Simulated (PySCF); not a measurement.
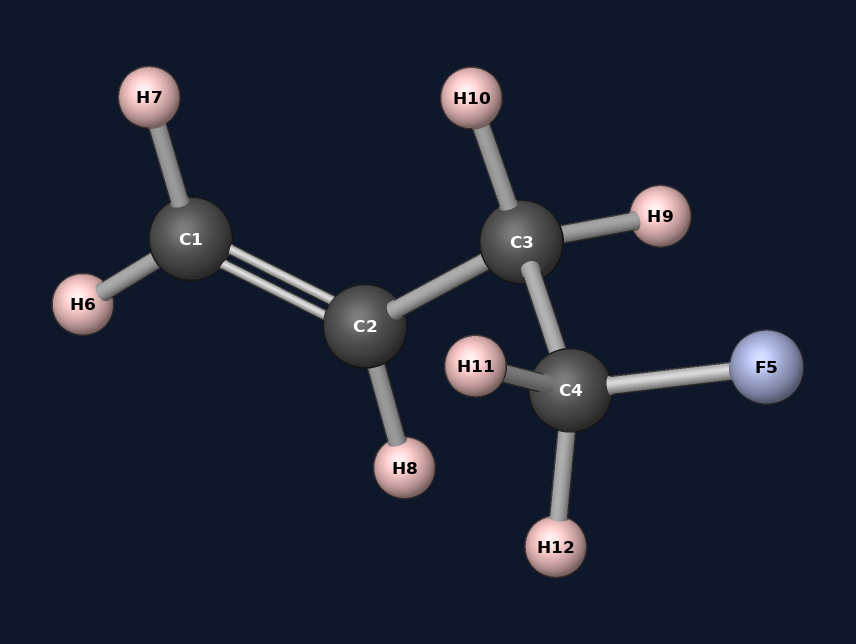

The questions are on isotropic NMR shieldings of the H atoms. Geometry: an image of a reaction path computed with GFN2-xTB, not a minimum. Method: GIAO PBE0/pcSseg-1 NMR shielding, non-relativistic, gas phase (PySCF 2.14.0).

List the isotropic NMR shieldings of the H atoms.

```json
{"atom": "H6", "σ (ppm)": "26.42"}
{"atom": "H7", "σ (ppm)": "26.27"}
{"atom": "H8", "σ (ppm)": "25.66"}
{"atom": "H9", "σ (ppm)": "29.04"}
{"atom": "H10", "σ (ppm)": "29.01"}
{"atom": "H11", "σ (ppm)": "26.88"}
{"atom": "H12", "σ (ppm)": "27.20"}
```

Time and hardware: the PBE0/pcSseg-1 NMR shielding run behind this (12 atoms in its input) took 6.8 s of wall time on one thread of Intel Xeon Platinum 8488C, with a peak memory of 0.57 GiB. The host was shared with other jobs.
